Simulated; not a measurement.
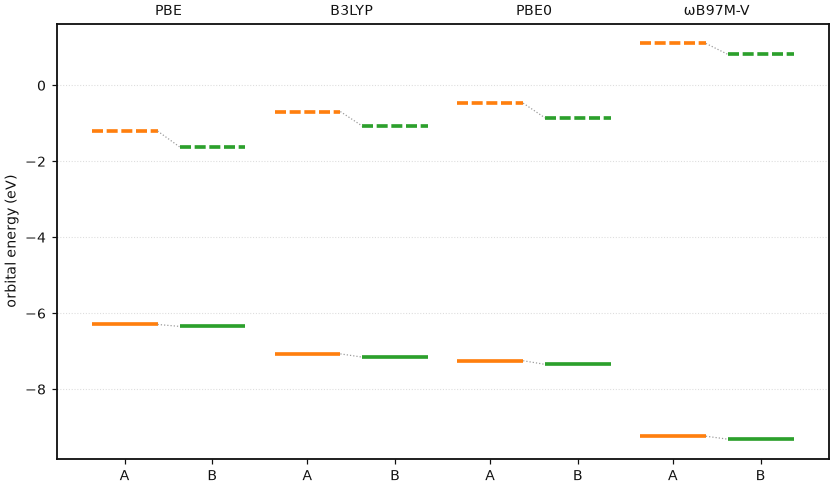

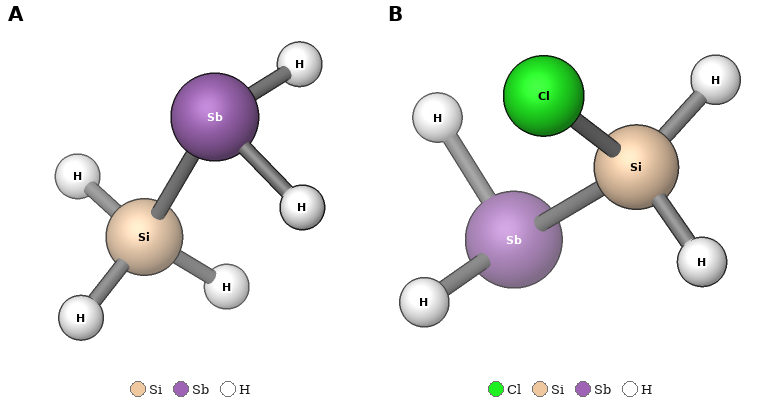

One change: A, SiSbH₅ (SMILES [SiH3][SbH2]), becomes B, SiSbH₄Cl (SMILES Cl[SiH2][SbH2]). H on Si is replaced by Cl. HOMO (solid) and LUMO (dashed) computed in def2-TZVPP at PBE0-D4/def2-TZVP geometries, both minima by their frequencies, gas phase. Empty levels above zero depend strongly on the basis.

**What does the change do to HOMO and LUMO?**

PBE: the HOMO falls by 0.05 eV, the LUMO falls by 0.42 eV, and the separation goes from 5.09 to 4.73 eV. B3LYP: the HOMO falls by 0.09 eV, the LUMO falls by 0.38 eV, and the separation goes from 6.38 to 6.08 eV. PBE0: the HOMO falls by 0.10 eV, the LUMO falls by 0.39 eV, and the separation goes from 6.78 to 6.49 eV. ωB97M-V: the HOMO falls by 0.08 eV, the LUMO falls by 0.29 eV, and the separation goes from 10.34 to 10.13 eV.

**Do the functionals agree on the effect?**

They agree on the direction for both levels; the HOMO shift lies between −0.10 and −0.05 eV and the LUMO shift between −0.42 and −0.29 eV, while the separations themselves differ by up to 5.4 eV between functionals.

Note: core potentials past krypton; spin-orbit coupling is left out, and with Sb it can shift these values.
